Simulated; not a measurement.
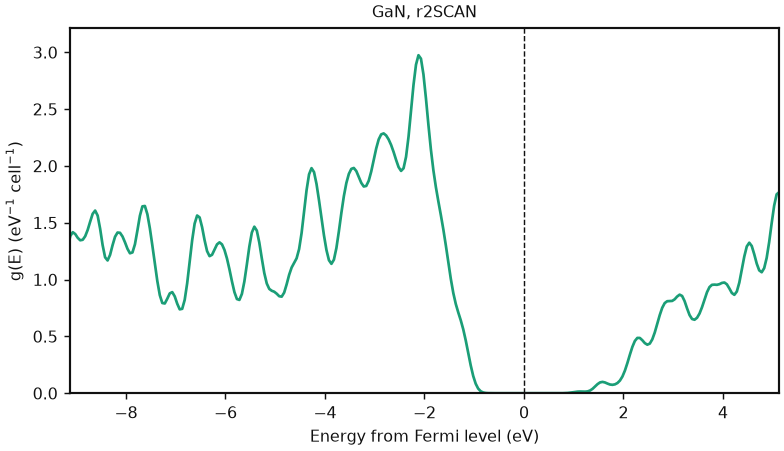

Density of states of GaN, space group P6_3/mmc (No. 194), 4 atoms in the cell, NiAs type, hydrostatic strain −1.7%. Computed with an electronic-structure code: DFT, r2SCAN, plane waves, PAW, no spin polarisation, 12×12×6 k mesh, 500 eV cutoff. Energies are counted from the Fermi level, put mid-gap where there is a gap. The curve is built from the levels of the k mesh with Gaussians 0.3 eV wide, which also blur the band edges.

There is a gap; over the k points computed it is 2.24 eV (indirect; the smallest direct gap is 2.88 eV). Within the window shown, the tallest peak of the filled states lies 1.0 eV under the valence-band top, at about 3 states per eV and cell.

The cell is at 13 GPa in this functional.

Time and hardware: the r2SCAN single point behind this (4 atoms in its input) took 3 s on 4 threads (processor not recorded). The program was a development build.
